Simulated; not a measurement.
# BF2: one candidate structure

Aim: relax BF2 from this start, BaN2 type (C2/c, No. 15), and see where it ends.

Program: an electronic-structure code. Level of theory: DFT PBE, scalar-relativistic, plane waves, PAW. These are calculated values, not measurements.

3 further runs of the same task are left out: 1 that didn't finish, 2 set aside as unsound or not needed.

### 1 The system as given

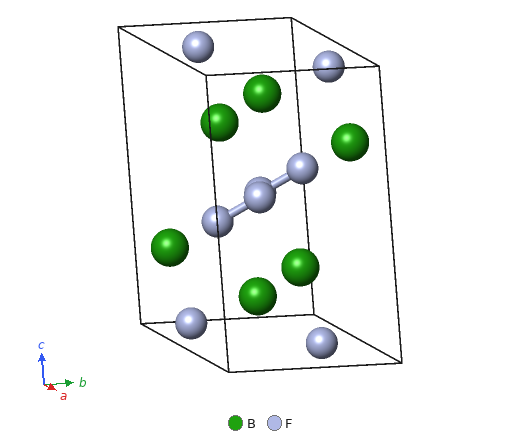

The starting structure, seen slightly off an axis (boron green, fluorine light blue). The cell drawn here is the conventional one.

Coordinates:

```cif
data_structure
_symmetry_space_group_name_H-M 'P 1'
_symmetry_Int_Tables_number 1
_cell_length_a 3.9839
_cell_length_b 3.9839
_cell_length_c 6.8552
_cell_angle_alpha 102.644
_cell_angle_beta 102.644
_cell_angle_gamma 62.997
_cell_volume 93.69
loop_
_atom_site_label
_atom_site_type_symbol
_atom_site_fract_x
_atom_site_fract_y
_atom_site_fract_z
_atom_site_occupancy
B1 B 0.79960 0.20040 0.25000 1
B2 B 0.20040 0.79960 0.75000 1
F1 F 0.15070 0.44330 0.04540 1
F2 F 0.55670 0.84930 0.45460 1
F3 F 0.84930 0.55670 0.95460 1
F4 F 0.44330 0.15070 0.54540 1
```

### 2 Probe: one point at the start

File input.yaml:

```yaml
crystal:
  lattice:
    - [3.3969068948, -2.0815139427, 0.0]
    - [3.3969068948, 2.0815139427, 0.0]
    - [-1.7599145226, 0.0, 6.6254196289]
  atoms:
    - { symbol: B, position: [0.7996, 0.2004, 0.25] }
    - { symbol: B, position: [0.2004, 0.7996, 0.75] }
    - { symbol: F, position: [0.1507, 0.4433, 0.0454] }
    - { symbol: F, position: [0.5567, 0.8493, 0.4546] }
    - { symbol: F, position: [0.8493, 0.5567, 0.9546] }
    - { symbol: F, position: [0.4433, 0.1507, 0.5454] }
basis:
  ecutwfc: 420
kpoints:
  mp_grid: { grid: [6, 6, 4] }
hamiltonian:
  xc: pbe
scf:
  occupations: { method: gaussian, width: 0.1 }
  lower_state_search: "off"
output:
  forces: true
  stress: true
  eigenvalues: true
```

The run is started by

```console
$ dft run input.yaml --threads 1 --pin off --max-ram 2560MiB --backend cpu --events-out ev --progress --plain --runs-dir out
```

Standard output, shortened:

```text
Warning: RAYON_NUM_THREADS=1 ignored (pool sized by the plan → 1); use --threads N
[...]
Pseudopotentials: kind: paw
Pseudopotential: B, paw, valence charge 3, recommended cutoff 420 eV (normal), B.paw
Pseudopotential: F, paw, valence charge 7, recommended cutoff 420 eV (normal), F.paw
Functional definition: PBE
[...]
Crystal: 6 atoms, lattice volume = 93.693 Å³
Basis set: ecut = 420 eV, 1833 PW (Γ), exchange–correlation on 54×54×96 points (8 copies of the dense FFT grid, shifted against one another)
Bands: 23, of which v1, the nominal top of the filled ones, is band 17 counted from 1 (16 counted from 0)
Symmetry: 4 space group operations
Space group: C2/c (ITA 15), of the structure as read, at distance tolerance 4.5e-5 Å
[...]
SCF converged after 8 iterations
Free energy (F): -3517.239685 eV
[...]
E sigma→0 (E₀):  -3517.223343 eV
Entropy (-TS):   -0.032685 eV (-5.447 meV/atom)
Fermi energy:    2.748356 eV
[...]
--- Forces (eV/Å), atoms counted from 1 ---
  atom   1  B      0.00000000    -0.35783725     0.00000000
  atom   2  B      0.00000000     0.35783725     0.00000000
  atom   3  F      8.88402601   -16.08332052    11.14871340
  atom   4  F     -8.88402601   -16.08332052   -11.14871340
  atom   5  F     -8.88402601    16.08332052   -11.14871340
  atom   6  F      8.88402601    16.08332052    11.14871340
[...]
--- Stress (GPa, compression-positive) ---
       19.006423       0.000000      18.772784
        0.000000      52.398895       0.000000
       18.772764       0.000000      26.812774
  P = ⅓ Tr σ = 32.7394 GPa (327.394 kbar)
--- Band table (eV; the first three rows and the last of 47) ---
[... band rows left out ...]
[...]
```

Wall time 5.9 s (1 thread of Intel Xeon at 2.70GHz, shared host); peak memory 0.39 GiB.

Read-out: pressure 32.7 GPa, largest force 21.49 eV/Å, gap on this mesh none (metal). Stress or forces are large, so a loose relaxation on a coarse mesh comes first.

(Part 1 of 4 ends here.)
